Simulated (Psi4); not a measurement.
# O2F (SMILES [O]OF): a chain of runs

Aim: a structure relaxation (UTPSS-D3(BJ)/def2-TZVP), then vibrational wavenumbers of O2F. Input form: a Python script.

The results are computed with Psi4 1.11.

### Step 1. The structure to begin with

O2F has 3 atoms, charge 0, and is taken as a doublet. As SMILES, `[O]OF`. All atoms were displaced at random from a relaxed shape. The run starts from this shape.

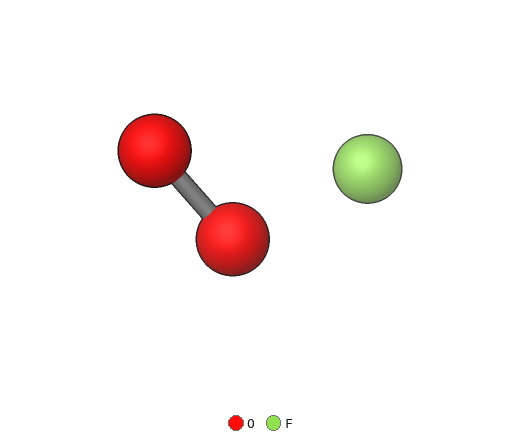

Viewed from a chosen angle; oxygen red, fluorine green.

### Step 2. A structure relaxation at UTPSS-D3(BJ)/def2-TZVP (density fitting) (run 1)

Contents of run.py:

```python
import psi4

psi4.set_memory(1600000000)
psi4.set_num_threads(1)
psi4.set_output_file('run.log', False)

geom = psi4.geometry("""
0 2
O      1.71679540    -0.57796140     1.01641943
O      0.18804665     1.02811117     0.17043062
F     -2.14772098    -0.63276345    -1.13661357
units bohr
""")

options = {'basis': 'def2-TZVP', 'reference': 'uks', 'geom_maxiter': 60}
psi4.set_options(options)

E, wfn = psi4.optimize("tpss-d3(bj)", return_wfn=True)
print(f'tpss-d3(bj) energy: {E:.10f} Eh')
geom.save_xyz_file('final.xyz', False)
```

Command:

```console
$ python run.py
```

run.log:

```text
[...]
  Running in cs symmetry.
[...]
  Nuclear repulsion =   66.098697073520455
[...]
  Multiplicity = 2
[...]
  Nalpha       = 13
  Nbeta        = 12
[...]
    Number of basis functions: 93
[...]
   @DF-UKS iter   0:  -250.25026435496073   -2.50250e+02   1.06537e-03
[...]
   @DF-UKS iter  10:  -250.22545607643210   -3.12639e-13   5.44014e-09 DIIS
[...]
   @S^2 Observed:                7.587352729E-01
[...]
    Orbital Energies [Eh]
    ---------------------
    Alpha Occupied:
       1Ap   -24.408559     2Ap   -19.139544     3Ap   -19.070221
       4Ap    -1.284995     5Ap    -1.066508     6Ap    -0.805548
       7Ap    -0.560607     1App   -0.558347     8Ap    -0.541077
       2App   -0.350813     9Ap    -0.343547    10Ap    -0.336053
       3App   -0.287014
    Alpha Virtual:
      11Ap    -0.195104    12Ap     0.108945    13Ap     0.278520
       4App    0.329797    14Ap     0.348061    15Ap     0.362239
      16Ap     0.399976    17Ap     0.439390     5App    0.444895
      18Ap     0.561765     6App    0.567001    19Ap     0.615027
[...]
  @DF-UKS Final Energy:  -250.22545607643210
   => Energetics <=
    Nuclear Repulsion Energy =             67.5971542157284375
    One-Electron Energy =                -479.8593661560458941
    Two-Electron Energy =                 189.4782044712990228
    DFT Exchange-Correlation Energy =     -27.4406722614777081
    Empirical Dispersion Energy =          -0.0007763459359378
    VV10 Nonlocal Energy =                  0.0000000000000000
    Total Energy =                       -250.2254560764320956
  UHF NO Occupations:
  HONO-2 :    2App 1.9993376
  HONO-1 :   10 Ap 1.9967662
[...]
 Multipole Moments:
 ------------------------------------------------------------------------------------
     Multipole            Electronic (a.u.)      Nuclear  (a.u.)        Total (a.u.)
 ------------------------------------------------------------------------------------
 L = 1.  Multiply by 2.5417464519 to convert [e a0] to [Debye]
 Dipole X            :         -0.4812527            1.1296187            0.6483660
 Dipole Y            :          0.0059487            0.2491431            0.2550918
 Dipole Z            :          0.0000000            0.0000000            0.0000000
 Magnitude           :                                                    0.6967426
[...]
  -Total Gradient:
     Atom            X                  Y                   Z
    ------   -----------------  -----------------  -----------------
       1        0.000029153668    -0.000026852211     0.000000000000
       2       -0.000013865978     0.000039636927     0.000000000000
       3        0.000003308689     0.000016768964     0.000000000000
[...]
    Final optimized geometry and variables:
    Molecular point group: cs
    Full point group: Cs
    Geometry (in Bohr), charge = 0, multiplicity = 2:
    O            2.220059522744    -0.417014748734     0.000000000000
    O            0.451541210526     1.006249698859     0.000000000000
    F           -2.249243015858    -0.496081835794     0.000000000000
[...]
```

Standard output:

```text
Optimizer: Optimization complete!
tpss-d3(bj) energy: -250.2254560764 Eh
```

Run time: 47 s. Hardware: 1 thread of AMD EPYC 9R45 (Zen 5), shared host; peak memory 0.63 GiB.

Step by step:

```tsv
step	energy from the first frame kept (eV)	largest force (eV/Å)
0	0.0000	3.5278
1	-0.1315	1.0543
2	-0.1403	0.1815
3	-0.1408	0.0695
4	-0.1408	0.0109
5	-0.1408	0.0022
```

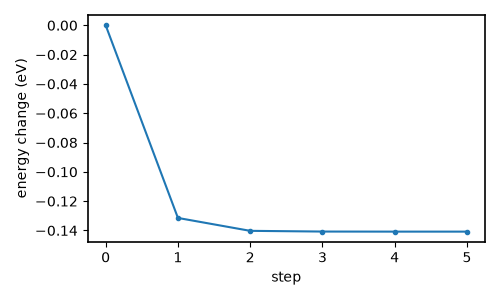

Energy along the run.

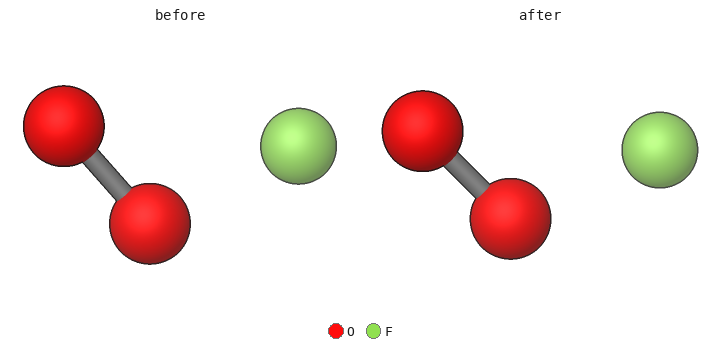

Before and after, at one scale.

After the run. Bond lengths: O1–O2 1.201 Å. A long bond or contact: O2–F3 1.635 Å.

### Step 3. Vibrational wavenumbers at UTPSS-D3(BJ)/def2-TZVP (density fitting) (run 2)

Contents of job.py:

```python
import psi4

psi4.set_memory('1600 MB')
psi4.set_num_threads(1)
psi4.core.set_output_file('fo2.out', False)

m = psi4.geometry("""
0 2
O      0.919364    -0.270712     0.544048
O      0.100679     0.482444     0.090623
F     -1.146665    -0.312552    -0.607040
""")

options = {'basis': 'def2-TZVP', 'reference': 'uks', 't': 400.0, 'rotational_symmetry_number': 1}
psi4.set_options(options)

E = psi4.frequencies('tpss-d3bj')
print(f'tpss-d3bj energy: {E:.10f} Eh')
```

Command:

```console
$ python job.py
```

fo2.out:

```text
[...]
  Running in cs symmetry.
[...]
  Nuclear repulsion =   67.597130113111206
[...]
  Multiplicity = 2
[...]
  Nalpha       = 13
  Nbeta        = 12
[...]
    Number of basis functions: 93
[...]
   @DF-UKS iter   1:  -250.13967885270606   -3.08289e-01   7.38457e-03 DIIS/ADIIS
[...]
  Running in c1 symmetry.
[...]
   @DF-UKS iter  16:  -250.22545607633486   -1.87583e-12   3.72768e-09 DIIS
[...]
   @S^2 Observed:                7.587353332E-01
[...]
  @DF-UKS Final Energy:  -250.22545607633486
   => Energetics <=
    Nuclear Repulsion Energy =             67.5971240384424448
    One-Electron Energy =                -479.8593068163813768
    Two-Electron Energy =                 189.4781743639547358
    DFT Exchange-Correlation Energy =     -27.4406713161922546
    Empirical Dispersion Energy =          -0.0007763461583817
    VV10 Nonlocal Energy =                  0.0000000000000000
    Total Energy =                       -250.2254560763348650
  UHF NO Occupations:
  HONO-2 :   11  A 1.9993376
  HONO-1 :   12  A 1.9967662
[...]
 Multipole Moments:
 ------------------------------------------------------------------------------------
     Multipole            Electronic (a.u.)      Nuclear  (a.u.)        Total (a.u.)
 ------------------------------------------------------------------------------------
 L = 1.  Multiply by 2.5417464519 to convert [e a0] to [Debye]
 Dipole X            :         -0.4812528            1.1296190            0.6483662
 Dipole Y            :          0.0059487            0.2491430            0.2550917
 Dipole Z            :          0.0000713           -0.0003895           -0.0003182
 Magnitude           :                                                    0.6967429
[...]
  -Total Gradient:
     Atom            X                  Y                   Z
    ------   -----------------  -----------------  -----------------
       1        0.000029926500    -0.000027508617     0.000000018479
       2       -0.000014470031     0.000040412176    -0.000000031825
       3        0.000003139828     0.000016649931    -0.000000014555
[...]
  ==> Harmonic Vibrational Analysis <==
[...]
  Freq [cm^-1]                 420.3591            660.3639           1489.2694
[...]
  IR activ [km/mol]            25.8156             95.3602             120.0907
[...]
  Total E_0, Enthalpy at 0 [K]                                                         -250.21960120 [Eh]
[...]
  Total H, Enthalpy at  400.00 [K]                                                     -250.21365200 [Eh]
[...]
  Total G, Gibbs energy at  400.00 [K]                                                 -250.25497759 [Eh]
[...]
```

Standard output:

```text
Warning: used thermodynamics relations inappropriate for low-frequency modes: ['420.3591']
tpss-d3bj energy: -250.2254560763 Eh
```

Wall time 1.8 min (1 thread of AMD EPYC 9R45 (Zen 5), shared host); peak memory 0.63 GiB.

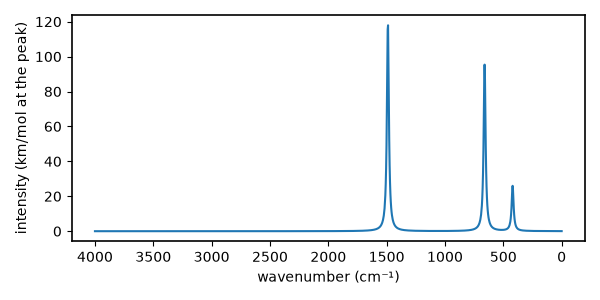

Harmonic infrared spectrum, unscaled, lines broadened by 10 cm⁻¹.

### Step 4. Results

| quantity | value |
| --- | --- |
| run 1, UTPSS-D3(BJ)/def2-TZVP: total energy at the end | -250.22546 Eh |
| run 1, UTPSS-D3(BJ)/def2-TZVP: dipole moment | 1.77 D |
| run 1, UTPSS-D3(BJ)/def2-TZVP: HOMO energy (highest over α and β) | -7.81 eV |
| run 1, UTPSS-D3(BJ)/def2-TZVP: LUMO energy (lowest over α and β) | -5.62 eV |
| run 1, UTPSS-D3(BJ)/def2-TZVP: dispersion energy | -2.04 kJ/mol |
| run 1, UTPSS-D3(BJ)/def2-TZVP: ⟨S²⟩ | 0.759 |
| run 2, UTPSS-D3(BJ)/def2-TZVP: lowest harmonic wavenumber | 420 cm⁻¹ |
| run 2, UTPSS-D3(BJ)/def2-TZVP: highest harmonic wavenumber | 1489 cm⁻¹ |
| run 2, UTPSS-D3(BJ)/def2-TZVP: zero-point energy | 15.4 kJ/mol |
| run 2, UTPSS-D3(BJ)/def2-TZVP: ideal-gas entropy at 400 K (symmetry number 1 as used) | 64.8 cal/(mol K) |

What this shows: The optimisation (run 1, UTPSS-D3(BJ)/def2-TZVP) took 6 steps and changed the energy by -0.141 eV. All 3 modes (run 2, UTPSS-D3(BJ)/def2-TZVP) are real, so the shape is a minimum at this level.
